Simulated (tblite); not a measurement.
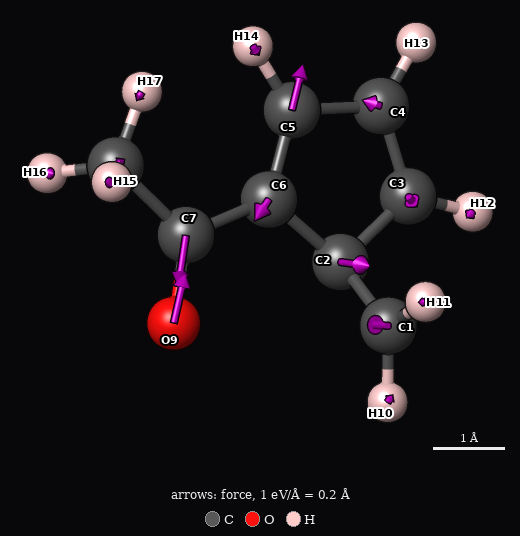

Starting geometry of C8H8O (charge +1, multiplicity 2) with the computed forces as purple arrows. A ball-and-stick model, seen at a tilt.

Computed with GFN2-xTB geometry optimisation, gas phase (tblite 0.8.0). 

What follows when this structure is relaxed?

It isn't relaxed: the largest force vector, on a C atom, is 3.88 eV/Å. The final displacements have little in common with the starting forces (cosine between the two patterns 0.20). Over 132 geometry steps the energy falls by 266.5 kJ/mol. An H atom moves most after the best rigid fit: 1.73 Å. By element the largest moves are H 1.73 Å, C 0.58 Å, O 0.39 Å. Among the contacts that change: C–C 1.476 → 1.337 Å, C–O 1.267 → 1.199 Å, C–C 1.325 → 1.381 Å, C–C 1.472 → 1.420 Å. Among the angles between lasting bonds that change: C–C–C 111.3° → 128.5°, C–C–C 114.7° → 126.9°, C–C–H 120.6° → 127.1°. Among other motions, torsion angles change about C–C by about 45°. Cost: 0.96 s on 1 thread of Arm Neoverse V1, with other jobs on the host.
